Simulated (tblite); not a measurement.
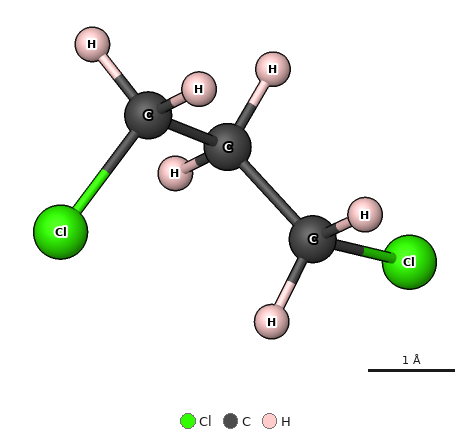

*The structure as given in the input (ball-and-stick view, seen at a tilt).*

Bond lengths as drawn: C–C 1.51 to 1.54 Å, C–Cl 1.77 to 1.78 Å and C–H 1.09 to 1.11 Å.

**Run report: C3H6Cl2, geometry relaxation**

System: C3H6Cl2 (1,3-dichloropropane), SMILES ClCCCCl.
Method: GFN2-xTB geometry optimisation, gas phase (tblite 0.8.0).

The input:
```
{"job": {"xc": "GFN2-xTB", "basis": "xTB", "kind": "relax"}, "charge": 0, "multiplicity": 1}
Cl    -2.011000    -0.658700    -0.971700
C     -1.220500     0.551700     0.052400
C      0.310300     0.488200    -0.065900
C      0.887300    -0.814800     0.421000
Cl     2.666100    -0.757700     0.390100
H     -1.589200     1.531800    -0.241400
H     -1.528300     0.369400     1.091200
H      0.597000     0.665400    -1.109700
H      0.726800     1.318600     0.513500
H      0.589700    -1.020400     1.469200
H      0.577100    -1.671000    -0.191000
```

The first line tells a small driver script what to run in tblite; the rest is the geometry in Å.

Launched with:
```bash
OMP_NUM_THREADS=1 python <driver script> task.json out
```

What the program printed:
```
step      E/eV     max force
  0    -505.63320    0.879
  1    -505.65077    0.262
  2    -505.65264    0.099
  3    -505.65418    0.084
  4    -505.65504    0.110
  5    -505.65569    0.082
  6    -505.65595    0.045
  7    -505.65611    0.045
  8    -505.65627    0.046
  9    -505.65645    0.053
 10    -505.65660    0.033
 11    -505.65660    0.033
 12    -505.65665    0.022
 13    -505.65678    0.023
 14    -505.65682    0.024
 15    -505.65690    0.019
 16    -505.65695    0.021
 17    -505.65703    0.027
 18    -505.65710    0.025
 19    -505.65718    0.024
 20    -505.65724    0.022
 21    -505.65729    0.020
 22    -505.65735    0.021
 23    -505.65739    0.019
 24    -505.65742    0.010
 25    -505.65743    0.010
 26    -505.65744    0.009
 27    -505.65745    0.010
 28    -505.65746    0.013
 29    -505.65748    0.015
 30    -505.65750    0.011
 31    -505.65751    0.010
 32    -505.65753    0.012
 33    -505.65755    0.017
 34    -505.65757    0.017
 35    -505.65759    0.012
 36    -505.65761    0.012
 37    -505.65762    0.009
 38    -505.65764    0.012
 39    -505.65765    0.010
 40    -505.65766    0.010
 41    -505.65767    0.010
 42    -505.65768    0.009
 43    -505.65769    0.007
 44    -505.65770    0.007
 45    -505.65770    0.005
 46    -505.65770    0.004
 47    -505.65770    0.003
```

Trajectory as extended XYZ (Å, eV, eV/Å), 10 of the 12 frames kept, from step=0 to step=47:
```
11
Properties=species:S:1:pos:R:3:forces:R:3 step=0 energy=-505.63320
Cl   -2.0110   -0.6587   -0.9717   -0.0370  -0.0920  -0.0710
C    -1.2205    0.5517    0.0524    0.4310   0.0610   0.5300
C     0.3103    0.4882   -0.0659   -0.3450   0.5530  -0.3710
C     0.8873   -0.8148    0.4210   -0.2190  -0.6380   0.5630
Cl    2.6661   -0.7577    0.3901    0.0220   0.0040  -0.0220
H    -1.5892    1.5318   -0.2414    0.0070   0.0310  -0.1500
H    -1.5283    0.3694    1.0912    0.0280  -0.0900  -0.2230
H     0.5970    0.6654   -1.1097   -0.0450  -0.1370   0.0930
H     0.7268    1.3186    0.5135   -0.0610  -0.0790   0.0680
H     0.5897   -1.0204    1.4692    0.1560   0.1490  -0.4280
H     0.5771   -1.6710   -0.1910    0.0630   0.2390   0.0130
11
Properties=species:S:1:pos:R:3:forces:R:3 step=4 energy=-505.65504
Cl   -2.0082   -0.6602   -0.9708    0.0570   0.0270   0.0390
C    -1.2068    0.5604    0.0663   -0.0690  -0.0740  -0.0430
C     0.3049    0.4978   -0.0697    0.0350   0.0170   0.0010
C     0.8786   -0.8214    0.4290    0.0300   0.0140  -0.0040
Cl    2.6625   -0.7586    0.3893   -0.0250  -0.0060  -0.0070
H    -1.5871    1.5299   -0.2505    0.0100   0.0270  -0.0250
H    -1.5273    0.3593    1.0878    0.0150  -0.0280   0.0210
H     0.5937    0.6550   -1.1110   -0.0220  -0.0410   0.0090
H     0.7243    1.3160    0.5196    0.0240   0.0150   0.0240
H     0.5937   -1.0142    1.4628   -0.0170   0.0170   0.0260
H     0.5773   -1.6613   -0.1953   -0.0370   0.0320  -0.0400
11
Properties=species:S:1:pos:R:3:forces:R:3 step=8 energy=-505.65627
Cl   -2.0011   -0.6608   -0.9683    0.0060  -0.0390  -0.0240
C    -1.2086    0.5582    0.0658    0.0360   0.0220   0.0190
C     0.3058    0.5001   -0.0678    0.0020  -0.0030   0.0080
C     0.8783   -0.8198    0.4297   -0.0180   0.0130   0.0000
Cl    2.6600   -0.7602    0.3880    0.0060  -0.0110  -0.0060
H    -1.5849    1.5299   -0.2539   -0.0040  -0.0160   0.0160
H    -1.5250    0.3541    1.0888   -0.0030   0.0090  -0.0030
H     0.5906    0.6483   -1.1109    0.0010   0.0100   0.0080
H     0.7267    1.3177    0.5228    0.0000   0.0040  -0.0200
H     0.5920   -1.0108    1.4643   -0.0070  -0.0060  -0.0030
H     0.5716   -1.6539   -0.2009   -0.0200   0.0170   0.0040
11
Properties=species:S:1:pos:R:3:forces:R:3 step=17 energy=-505.65703
Cl   -1.9886   -0.6682   -0.9684   -0.0030  -0.0240  -0.0120
C    -1.2062    0.5575    0.0675    0.0120   0.0070  -0.0010
C     0.3077    0.5044   -0.0672    0.0070  -0.0040   0.0100
C     0.8758   -0.8176    0.4300   -0.0050   0.0100  -0.0030
Cl    2.6576   -0.7691    0.3851    0.0060  -0.0080  -0.0060
H    -1.5896    1.5257   -0.2521   -0.0030   0.0060  -0.0020
H    -1.5249    0.3531    1.0897    0.0120  -0.0030   0.0000
H     0.5928    0.6528   -1.1107   -0.0110  -0.0050   0.0190
H     0.7291    1.3244    0.5195    0.0000  -0.0090   0.0030
H     0.5900   -1.0114    1.4643   -0.0050   0.0160   0.0000
H     0.5619   -1.6491   -0.2002   -0.0110   0.0140  -0.0060
11
Properties=species:S:1:pos:R:3:forces:R:3 step=21 energy=-505.65729
Cl   -1.9806   -0.6755   -0.9691    0.0040   0.0120   0.0100
C    -1.2052    0.5575    0.0671    0.0000  -0.0100   0.0000
C     0.3089    0.5073   -0.0655    0.0000   0.0050  -0.0060
C     0.8745   -0.8159    0.4298    0.0010   0.0010   0.0050
Cl    2.6571   -0.7776    0.3819   -0.0140  -0.0010  -0.0060
H    -1.5941    1.5241   -0.2522    0.0100  -0.0140  -0.0070
H    -1.5217    0.3517    1.0896   -0.0030  -0.0050  -0.0010
H     0.5931    0.6564   -1.1081    0.0040  -0.0020  -0.0160
H     0.7307    1.3273    0.5200   -0.0030  -0.0050   0.0190
H     0.5883   -1.0074    1.4643    0.0040   0.0070   0.0050
H     0.5544   -1.6453   -0.2002   -0.0030   0.0120  -0.0020
11
Properties=species:S:1:pos:R:3:forces:R:3 step=25 energy=-505.65743
Cl   -1.9763   -0.6781   -0.9683   -0.0050  -0.0020  -0.0010
C    -1.2040    0.5563    0.0671   -0.0010   0.0000   0.0000
C     0.3099    0.5093   -0.0655   -0.0010  -0.0010   0.0020
C     0.8736   -0.8143    0.4301   -0.0010  -0.0010  -0.0020
Cl    2.6551   -0.7822    0.3790    0.0060   0.0020  -0.0050
H    -1.5947    1.5212   -0.2536    0.0040   0.0010  -0.0040
H    -1.5206    0.3501    1.0895   -0.0020  -0.0010   0.0010
H     0.5939    0.6580   -1.1087    0.0060   0.0050   0.0060
H     0.7307    1.3277    0.5233   -0.0040   0.0010   0.0000
H     0.5881   -1.0039    1.4652    0.0030   0.0010   0.0010
H     0.5497   -1.6414   -0.2005   -0.0050  -0.0050   0.0030
11
Properties=species:S:1:pos:R:3:forces:R:3 step=29 energy=-505.65748
Cl   -1.9764   -0.6793   -0.9682   -0.0020  -0.0020  -0.0020
C    -1.2041    0.5554    0.0668    0.0040   0.0030  -0.0050
C     0.3100    0.5098   -0.0649    0.0030  -0.0040   0.0030
C     0.8733   -0.8142    0.4299    0.0080  -0.0010   0.0030
Cl    2.6556   -0.7834    0.3759   -0.0130  -0.0030  -0.0060
H    -1.5935    1.5203   -0.2557   -0.0050   0.0020   0.0030
H    -1.5210    0.3494    1.0894    0.0000   0.0060  -0.0080
H     0.5964    0.6604   -1.1072   -0.0030   0.0010   0.0030
H     0.7293    1.3281    0.5251   -0.0030  -0.0020   0.0030
H     0.5895   -1.0021    1.4658    0.0060  -0.0020  -0.0020
H     0.5462   -1.6416   -0.1993    0.0060   0.0030   0.0070
11
Properties=species:S:1:pos:R:3:forces:R:3 step=38 energy=-505.65764
Cl   -1.9746   -0.6827   -0.9702    0.0060   0.0050  -0.0010
C    -1.2049    0.5553    0.0632    0.0010  -0.0020   0.0020
C     0.3100    0.5108   -0.0616    0.0010  -0.0050   0.0050
C     0.8735   -0.8140    0.4317    0.0090  -0.0030  -0.0010
Cl    2.6554   -0.7893    0.3599   -0.0120   0.0030  -0.0010
H    -1.5946    1.5192   -0.2619    0.0020  -0.0020  -0.0010
H    -1.5243    0.3517    1.0852   -0.0060   0.0020   0.0000
H     0.6018    0.6661   -1.1017   -0.0040  -0.0040   0.0060
H     0.7244    1.3271    0.5347    0.0020   0.0010  -0.0050
H     0.5992   -0.9993    1.4708    0.0040   0.0020  -0.0070
H     0.5395   -1.6422   -0.1925   -0.0030   0.0040   0.0030
11
Properties=species:S:1:pos:R:3:forces:R:3 step=42 energy=-505.65768
Cl   -1.9715   -0.6829   -0.9722    0.0000  -0.0040  -0.0030
C    -1.2053    0.5554    0.0630    0.0020  -0.0020  -0.0010
C     0.3098    0.5107   -0.0593    0.0000   0.0040   0.0000
C     0.8741   -0.8141    0.4323   -0.0070   0.0020   0.0010
Cl    2.6547   -0.7910    0.3533    0.0060   0.0030  -0.0020
H    -1.5950    1.5185   -0.2649    0.0070   0.0000   0.0050
H    -1.5277    0.3529    1.0844   -0.0030   0.0000  -0.0030
H     0.6025    0.6665   -1.0989   -0.0040   0.0000  -0.0020
H     0.7236    1.3268    0.5374    0.0040   0.0030   0.0000
H     0.6039   -0.9982    1.4723   -0.0010  -0.0030   0.0050
H     0.5363   -1.6420   -0.1900   -0.0030  -0.0020  -0.0010
11
Properties=species:S:1:pos:R:3:forces:R:3 step=47 energy=-505.65770
Cl   -1.9703   -0.6833   -0.9736    0.0010   0.0020   0.0010
C    -1.2054    0.5552    0.0629   -0.0010   0.0000  -0.0010
C     0.3098    0.5108   -0.0583   -0.0010  -0.0010   0.0000
C     0.8739   -0.8141    0.4330    0.0020   0.0000   0.0010
Cl    2.6548   -0.7907    0.3505   -0.0020  -0.0010   0.0000
H    -1.5937    1.5186   -0.2651    0.0000   0.0020   0.0000
H    -1.5299    0.3531    1.0837    0.0010  -0.0030  -0.0010
H     0.6018    0.6664   -1.0982    0.0000   0.0000   0.0000
H     0.7240    1.3271    0.5380   -0.0010  -0.0010  -0.0020
H     0.6057   -0.9985    1.4736    0.0000   0.0000   0.0000
H     0.5347   -1.6420   -0.1888    0.0000   0.0010   0.0020
```

Summary:

- outcome: converged
- total energy: −505.6577 eV
- hardware: 1 CPU thread, shared host
- peak memory: 0.18 GiB

The GFN2-xTB geometry optimisation behind this (11 atoms in its input) took 0.2 s of wall time on one thread of Arm Neoverse V1. The machine was shared with other jobs.
